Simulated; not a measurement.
F2GeH2Si (SMILES F[SiH](F)[GeH])

The calculation's input:

```
crystal:
  periodic: [false, false, false]
  atoms:
    - {symbol: F, position_ang: [-0.891406, -1.330755, 0.796798]}
    - {symbol: F, position_ang: [0.113734, 0.901662, 1.695796]}
    - {symbol: Ge, position_ang: [-0.650059, 1.345597, -1.331908]}
    - {symbol: Si, position_ang: [0.153487, -0.138922, 0.437534]}
    - {symbol: H, position_ang: [0.850244, 1.877205, -1.431742]}
    - {symbol: H, position_ang: [1.501071, -0.778947, 0.411512]}
basis:
  gaussian: {orbitals: def2-TZVPD}
hamiltonian: {xc: {name: PBE0}}
output: {forces: true, orbitals: {seedname: orbitals}}
```

Run with:

```sh
dft run input.yaml --threads 2 --pin off --max-ram 4350MiB --events-out events.jsonl --progress --plain --runs-dir runs
```

Geometry: r2SCAN-D4/def2-SVP.

All numbers below come from an electronic-structure code, isolated molecule in a Gaussian basis; Kohn-Sham density functional theory, functional PBE0.

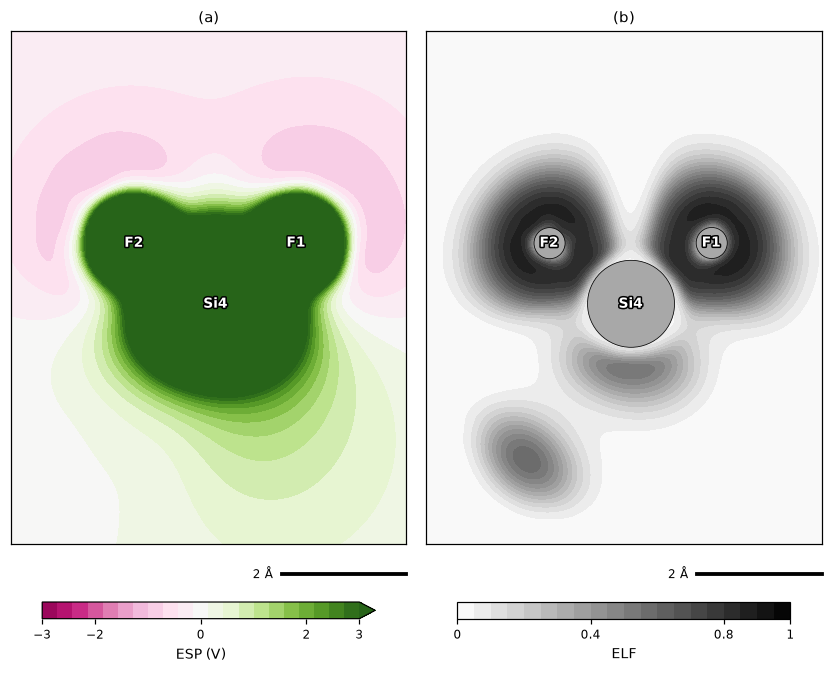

Figure 1. (a) electrostatic potential; (b) electron localisation function on the plane of atoms F1, Si4 and F2. Grey discs cover the atomic cores in the ELF map.

**What do the fields say about this system?**

- The plane passes through F and Si nuclei.
- Si–F (1.63 Å): the ELF peaks at about 0.85 in the valence shell of F, 0.6 Å from its nucleus, and is about 0.50 at the midpoint.
- The ELF also peaks beside F1 and F2, away from the bonds: lone-pair regions.
- In this plane, outside the dense part of the molecule, the potential is most negative (−1.0 V) near F1.

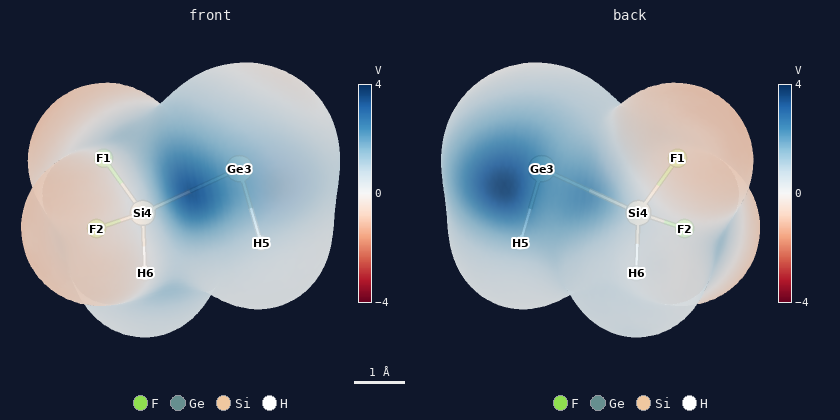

Figure 2. The molecular electrostatic potential painted on the density surface at 0.002 e/bohr³, seen from the front and from behind; the colour scale runs from red (negative) to blue (positive).

**Describe the electrostatic potential map.**

The most negative region (about −0.9 V, or −21 kcal/mol for a unit charge) lies over F1 and F2, the most positive (about +3.5 V, or +81 kcal/mol for a unit charge) over Ge3.

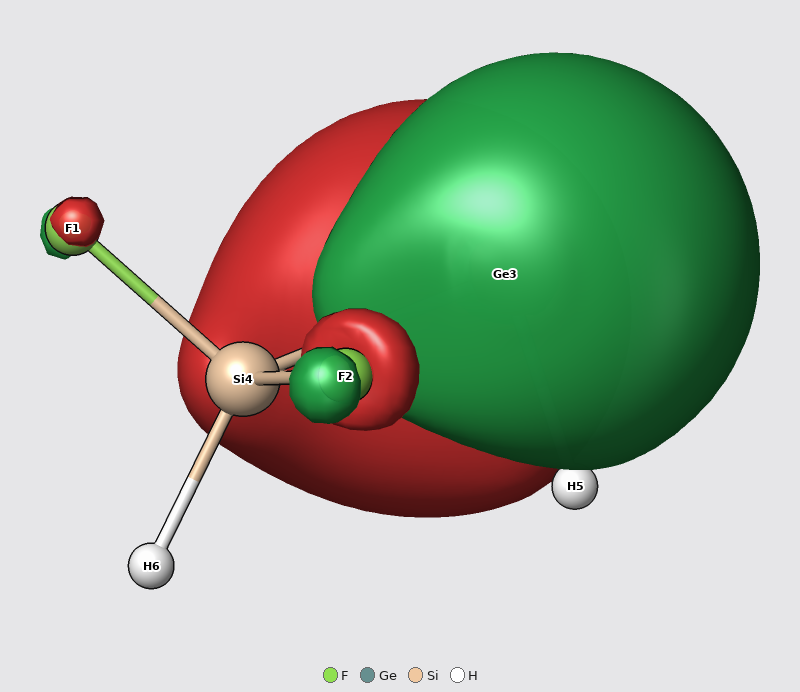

Figure 3. One frontier orbital at ±0.1 Å⁻³ᐟ² (green and red are the two phases), seen at a tilt.

**Which orbital is it: HOMO or LUMO?**

The LUMO, at −3.72 eV. By Hirshfeld shares it lies mainly on Ge3 (about 80 %).

The run behind this (6 atoms in its input) needed 5.1 s on 2 threads of Intel Xeon Platinum 8488C (Sapphire Rapids). The host was shared with other jobs. The program was a development build.
